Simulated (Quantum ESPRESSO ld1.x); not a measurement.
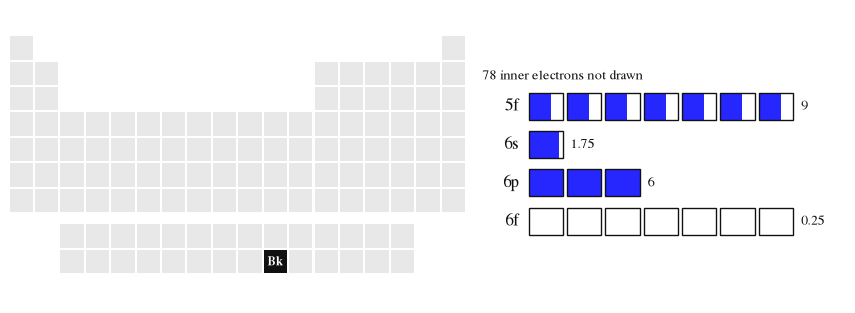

Figure 1. Left, the place of berkelium in the periodic table; right, the outer shells as the input fills them: a box for each of the 2l + 1 orbitals, shaded by the share of the shell that is filled, with the electron count at the right.

Atomic calculation for Bk²⁺

System: the Bk²⁺ ion in the configuration [Xe] 4f14 5d10 5f9 6s1.75 6p6 6f0.25 (5f: 7 up, 2 down, 6s: 1 up, 0.75 down, 6f: 0.25 up, 0 down).
Method: non-relativistic Kohn-Sham, LDA (Slater exchange, VWN5 correlation), spin-polarised, spherical densities, point nucleus (Quantum ESPRESSO ld1.x 7.5).

The input:
```
 &input
    zed=97.0,
    iswitch=1,
    rel=0,
    lsd=1,
    dft='SLA-VWN',
    config='[Xe] 4f14 5d10 5f9 6s1.75 6p6 6f0.25',
    verbosity='high',
    prefix='ld1',
    max_out_wfc=37,
    file_charge='ld1.rho',
 /
```

The program's output:
```
     Program LD1 v.7.5 starts

     --------------------------- All-electron run ----------------------------

     atomic number is 97.00
     dft =SLA-VWN   lsd =1 sic =0 latt =0  beta=0.20 tr2=1.0E-14
     Exchange-correlation= SLA-VWN
                           (   1   2   0   0   0   0   0)
     mesh =2023 r(mesh) =  99.61264 a.u. xmin = -7.00 dx = 0.00800
     1 Ry =  13.60569312 eV

     n l     nl                  e(Ry)          e(Ha)          e(eV)
     1 0     1S 1( 1.00)   -8237.905743535   -4118.952871767-112082.4175227
     2 0     2S 1( 1.00)   -1445.095822587    -722.547911294 -19661.5302954
     2 1     2P 1( 3.00)   -1401.057218264    -700.528609132 -19062.3545595
     3 0     3S 1( 1.00)    -371.093246409    -185.546623205  -5048.9808307
     3 1     3P 1( 3.00)    -349.220137910    -174.610068955  -4751.3820288
     4 0     4S 1( 1.00)     -96.677887195     -48.338943597  -1315.3696650
     4 1     4P 1( 3.00)     -86.385735960     -43.192867980  -1175.3378137
     3 2     3D 1( 5.00)    -308.216585110    -154.108292555  -4193.5002724
     5 0     5S 1( 1.00)     -21.850515144     -10.925257572   -297.2914036
     5 1     5P 1( 3.00)     -17.727413811      -8.863706906   -241.1937522
     4 2     4D 1( 5.00)     -67.104413340     -33.552206670   -913.0020551
     4 3     4F 1( 7.00)     -40.212036810     -20.106018405   -547.1126327
     5 2     5D 1( 5.00)     -10.440653029      -5.220326514   -142.0523211
     5 3     5F 1( 7.00)      -2.014320491      -1.007160246    -27.4062265
     6 0     6S 1( 1.00)      -3.889804257      -1.944902129    -52.9234830
     6 1     6P 1( 3.00)      -2.748062377      -1.374031189    -37.3892934
     6 3     6F 1( 0.25)      -0.378783426      -0.189391713     -5.1536111
     1 0     1S 2( 1.00)   -8237.904710948   -4118.952355474-112082.4034736
     2 0     2S 2( 1.00)   -1445.088155238    -722.544077619 -19661.4259758
     2 1     2P 2( 3.00)   -1401.052370473    -700.526185236 -19062.2886019
     3 0     3S 2( 1.00)    -371.032450968    -185.516225484  -5048.1536665
     3 1     3P 2( 3.00)    -349.163367893    -174.581683947  -4750.6096333
     4 0     4S 2( 1.00)     -96.643011047     -48.321505523  -1314.8951508
     4 1     4P 2( 3.00)     -86.349588617     -43.174794308  -1174.8460040
     3 2     3D 2( 5.00)    -308.172635280    -154.086317640  -4192.9023045
     5 0     5S 2( 1.00)     -21.646626592     -10.823313296   -294.5173586
     5 1     5P 2( 3.00)     -17.516759350      -8.758379675   -238.3276522
     4 2     4D 2( 5.00)     -67.064597427     -33.532298713   -912.4603320
     4 3     4F 2( 7.00)     -40.158317484     -20.079158742   -546.3817440
     5 2     5D 2( 5.00)     -10.217860339      -5.108930170   -139.0210721
     5 3     5F 2( 2.00)      -1.800300979      -0.900150490    -24.4943427
     6 0     6S 2( 0.75)      -3.740498706      -1.870249353    -50.8920775
     6 1     6P 2( 3.00)      -2.627403045      -1.313701522    -35.7476395
     6 3     6F 2( 0.00)      -0.363717886      -0.181858943     -4.9486339

     final scf error:  3.6E-15 reached in  30 iterations

     Etot =  -58186.118124 Ry,  -29093.059062 Ha, -791662.467209 eV
     Total magnetization:    5.50 Bohr mag.

     Ekin =   58170.833897 Ry,   29085.416949 Ha,  791454.514715 eV
     Encl = -137989.502074 Ry,  -68994.751037 Ha,-1877442.819419 eV
     Eh   =   22560.786143 Ry,   11280.393071 Ha,  306955.132871 eV
     Exc  =    -928.236089 Ry,    -464.118045 Ha,  -12629.295376 eV

     normalization and overlap integrals

     s(1S/1S) =  1.000000  <r> =   0.0156  <r2> =    0.0003  r(max) =   0.0104
     s(1S/2S) = -0.000000
     s(1S/3S) =  0.000000
     s(1S/4S) = -0.000000
     s(1S/5S) = -0.000000
     s(1S/6S) = -0.000000
     s(2S/2S) =  1.000000  <r> =   0.0651  <r2> =    0.0050  r(max) =   0.0558
     s(2S/3S) =  0.000000
     s(2S/4S) =  0.000000
     s(2S/5S) =  0.000000
     s(2S/6S) =  0.000000
     s(2P/2P) =  1.000000  <r> =   0.0549  <r2> =    0.0036  r(max) =   0.0432
     s(2P/3P) =  0.000000
     s(2P/4P) =  0.000000
     s(2P/5P) = -0.000000
     s(2P/6P) = -0.000000
     s(3S/3S) =  1.000000  <r> =   0.1615  <r2> =    0.0297  r(max) =   0.1504
     s(3S/4S) =  0.000000
     s(3S/5S) =  0.000000
     s(3S/6S) =  0.000000
     s(3P/3P) =  1.000000  <r> =   0.1529  <r2> =    0.0270  r(max) =   0.1410
     s(3P/4P) = -0.000000
     s(3P/5P) = -0.000000
     s(3P/6P) = -0.000000
     s(4S/4S) =  1.000000  <r> =   0.3415  <r2> =    0.1310  r(max) =   0.3267
     s(4S/5S) = -0.000000
     s(4S/6S) = -0.000000
     s(4P/4P) =  1.000000  <r> =   0.3399  <r2> =    0.1307  r(max) =   0.3215
     s(4P/5P) = -0.000000
     s(4P/6P) =  0.000000
     s(3D/3D) =  1.000000  <r> =   0.1321  <r2> =    0.0203  r(max) =   0.1092
     s(3D/4D) = -0.000000
     s(3D/5D) = -0.000000
     s(5S/5S) =  1.000000  <r> =   0.6946  <r2> =    0.5386  r(max) =   0.6605
     s(5S/6S) =  0.000000
     s(5P/5P) =  1.000000  <r> =   0.7208  <r2> =    0.5827  r(max) =   0.6766
     s(5P/6P) =  0.000000
     s(4D/4D) =  1.000000  <r> =   0.3340  <r2> =    0.1279  r(max) =   0.3089
     s(4D/5D) =  0.000000
     s(4F/4F) =  1.000000  <r> =   0.3168  <r2> =    0.1165  r(max) =   0.2591
     s(4F/5F) = -0.000000
     s(4F/6F) =  0.000000
     s(5D/5D) =  1.000000  <r> =   0.7919  <r2> =    0.7114  r(max) =   0.7213
     s(5F/5F) =  1.000000  <r> =   1.1033  <r2> =    1.4668  r(max) =   0.8601
     s(5F/6F) = -0.000000
     s(6S/6S) =  1.000000  <r> =   1.5643  <r2> =    2.7319  r(max) =   1.4237
     s(6P/6P) =  1.000000  <r> =   1.7556  <r2> =    3.4616  r(max) =   1.5547
     s(6F/6F) =  1.000000  <r> =   6.6327  <r2> =   49.2938  r(max) =   6.0092
     s(1S/1S) =  1.000000  <r> =   0.0156  <r2> =    0.0003  r(max) =   0.0104
     s(1S/2S) = -0.000000
     s(1S/3S) =  0.000000
     s(1S/4S) = -0.000000
     s(1S/5S) = -0.000000
     s(1S/6S) = -0.000000
     s(2S/2S) =  1.000000  <r> =   0.0651  <r2> =    0.0050  r(max) =   0.0558
     s(2S/3S) = -0.000000
     s(2S/4S) =  0.000000
     s(2S/5S) = -0.000000
     s(2S/6S) =  0.000000
     s(2P/2P) =  1.000000  <r> =   0.0549  <r2> =    0.0036  r(max) =   0.0432
     s(2P/3P) = -0.000000
     s(2P/4P) =  0.000000
     s(2P/5P) = -0.000000
     s(2P/6P) = -0.000000
     s(3S/3S) =  1.000000  <r> =   0.1615  <r2> =    0.0297  r(max) =   0.1504
     s(3S/4S) =  0.000000
     s(3S/5S) = -0.000000
     s(3S/6S) =  0.000000
     s(3P/3P) =  1.000000  <r> =   0.1529  <r2> =    0.0270  r(max) =   0.1410
     s(3P/4P) =  0.000000
     s(3P/5P) = -0.000000
     s(3P/6P) = -0.000000
     s(4S/4S) =  1.000000  <r> =   0.3414  <r2> =    0.1310  r(max) =   0.3267
     s(4S/5S) = -0.000000
     s(4S/6S) = -0.000000
     s(4P/4P) =  1.000000  <r> =   0.3398  <r2> =    0.1307  r(max) =   0.3215
     s(4P/5P) = -0.000000
     s(4P/6P) =  0.000000
     s(3D/3D) =  1.000000  <r> =   0.1321  <r2> =    0.0203  r(max) =   0.1092
     s(3D/4D) =  0.000000
     s(3D/5D) = -0.000000
     s(5S/5S) =  1.000000  <r> =   0.6936  <r2> =    0.5371  r(max) =   0.6605
     s(5S/6S) =  0.000000
     s(5P/5P) =  1.000000  <r> =   0.7197  <r2> =    0.5810  r(max) =   0.6766
     s(5P/6P) =  0.000000
     s(4D/4D) =  1.000000  <r> =   0.3339  <r2> =    0.1278  r(max) =   0.3089
     s(4D/5D) = -0.000000
     s(4F/4F) =  1.000000  <r> =   0.3167  <r2> =    0.1164  r(max) =   0.2591
     s(4F/5F) =  0.000000
     s(4F/6F) =  0.000000
     s(5D/5D) =  1.000000  <r> =   0.7909  <r2> =    0.7099  r(max) =   0.7213
     s(5F/5F) =  1.000000  <r> =   1.1231  <r2> =    1.5342  r(max) =   0.8601
     s(5F/6F) = -0.000000
     s(6S/6S) =  1.000000  <r> =   1.5834  <r2> =    2.8008  r(max) =   1.4237
     s(6P/6P) =  1.000000  <r> =   1.7854  <r2> =    3.5830  r(max) =   1.5672
     s(6F/6F) =  1.000000  <r> =   6.7887  <r2> =   51.7046  r(max) =   6.1061

     ------------------------ End of All-electron run ------------------------
```

Orbitals:

| orbital | occupation | energy (eV) | ⟨r⟩ (bohr) | outer maximum (bohr) |
| --- | --- | --- | --- | --- |
| 1s up | 1 | −112082.4 | 0.01559 | 0.0104 |
| 1s down | 1 | −112082.4 | 0.01559 | 0.0104 |
| 2s up | 1 | −19661.5 | 0.06511 | 0.0558 |
| 2s down | 1 | −19661.4 | 0.06511 | 0.0558 |
| 2p up | 3 | −19062.4 | 0.05486 | 0.0432 |
| 2p down | 3 | −19062.3 | 0.05486 | 0.0432 |
| 3s up | 1 | −5049.0 | 0.1615 | 0.150 |
| 3s down | 1 | −5048.2 | 0.1615 | 0.150 |
| 3p up | 3 | −4751.4 | 0.1529 | 0.141 |
| 3p down | 3 | −4750.6 | 0.1529 | 0.141 |
| 3d up | 5 | −4193.5 | 0.1321 | 0.109 |
| 3d down | 5 | −4192.9 | 0.1321 | 0.109 |
| 4s up | 1 | −1315.4 | 0.3415 | 0.327 |
| 4s down | 1 | −1314.9 | 0.3414 | 0.327 |
| 4p up | 3 | −1175.3 | 0.3399 | 0.322 |
| 4p down | 3 | −1174.8 | 0.3398 | 0.322 |
| 4d up | 5 | −913.002 | 0.3340 | 0.309 |
| 4d down | 5 | −912.460 | 0.3339 | 0.309 |
| 4f up | 7 | −547.113 | 0.3168 | 0.259 |
| 4f down | 7 | −546.382 | 0.3167 | 0.259 |
| 5s up | 1 | −297.291 | 0.6946 | 0.660 |
| 5s down | 1 | −294.517 | 0.6936 | 0.660 |
| 5p up | 3 | −241.194 | 0.7208 | 0.677 |
| 5p down | 3 | −238.328 | 0.7197 | 0.677 |
| 5d up | 5 | −142.052 | 0.7919 | 0.721 |
| 5d down | 5 | −139.021 | 0.7909 | 0.721 |
| 6s up | 1 | −52.923 | 1.564 | 1.42 |
| 6s down | 0.75 | −50.892 | 1.583 | 1.42 |
| 6p up | 3 | −37.389 | 1.756 | 1.55 |
| 6p down | 3 | −35.748 | 1.785 | 1.57 |
| 5f up | 7 | −27.406 | 1.103 | 0.860 |
| 5f down | 2 | −24.494 | 1.123 | 0.860 |
| 6f up | 0.25 | −5.154 | 6.633 | 6.01 |
| 6f down | 0 | −4.949 | 6.789 | 6.11 |

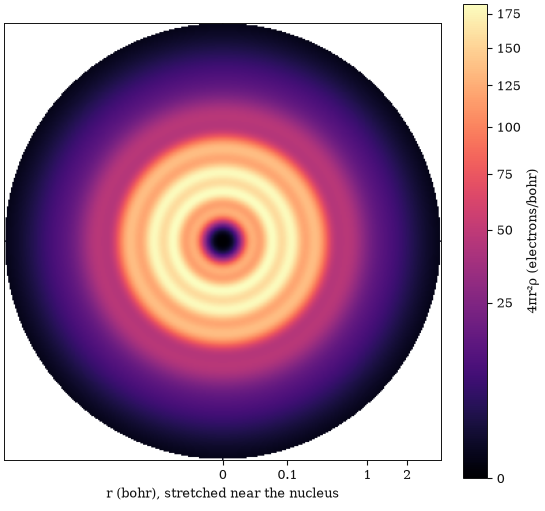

Figure 2. The radial density 4πr²ρ as a disc about the nucleus, with the radius drawn as r to the power 0.35. There are 6 maxima, at r = 0.0117, 0.0483, 0.119, 0.278, 0.650 and 5.87 bohr, parted by minima at 0.0197, 0.0787, 0.207, 0.550 and 5.12 bohr, inside which lie 1.9, 11.4, 31.2, 62.3 and 94.8 electrons. The outermost maximum is faint.

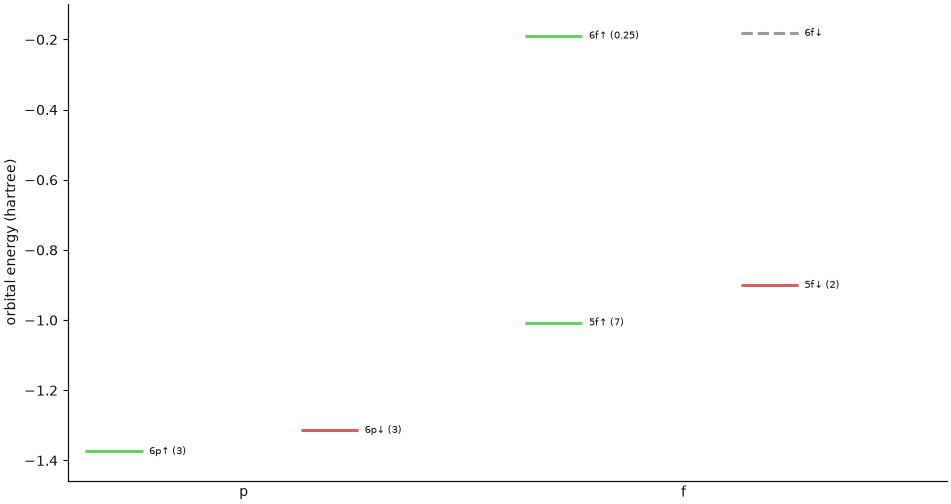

Figure 3. The outer levels are drawn by angular momentum (occupations in brackets, up spins at the left of each column and down spins at the right, empty levels dashed). The highest occupied level is 6f up at −0.189 hartree. The highest 3 occupied levels, from the top down, are 6f up (−0.189 hartree), 5f down (−0.900 hartree), 5f up (−1.01 hartree). The lowest empty level drawn is 6f down at −0.182 hartree. The largest exchange splitting (down less up) among the shells drawn in both spins is that of 5f, 0.107 hartree. The open 6s shell lies under a filled one.

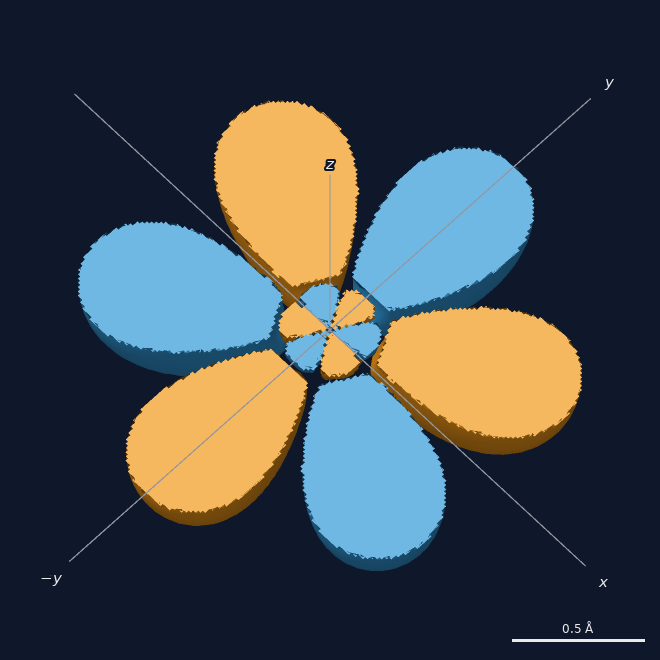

Figure 4. The 5f(y(3x²−y²)) orbital of up spin. The radial function comes from the spherical calculation and is multiplied by a real spherical harmonic; the overall sign is chosen so that the largest lobe of P(r) is positive. The surface of constant |ψ| that holds about 85 % of the electron is drawn, orange where ψ is positive and blue where it is negative, with the half in front of the xy plane cut away and the cut face painted. It has three nodal planes that hold the z axis and 1 radial node, at r = 0.385 bohr. The outermost maximum of P² lies at 0.860 bohr, ⟨r⟩ = 1.10 bohr, 90 % of the charge lies within 1.74 bohr, and the eigenvalue is −27.4 eV, with 7 electrons in the shell for this spin.

Key numbers:

- outcome: converged
- total energy: −29093.0591 hartree
- kinetic energy: 29085.4169 hartree
- electron–nucleus energy: −68994.7510 hartree
- Hartree energy: 11280.3931 hartree
- exchange–correlation energy: −464.118044 hartree
- radius at density 0.001 e/bohr³: 3.64 bohr
- SCF iterations: 30
- hardware: 1 CPU thread, shared host
- wall time: 1.3 s

Remarks:

Relativity is left out, which matters for an atom this heavy.
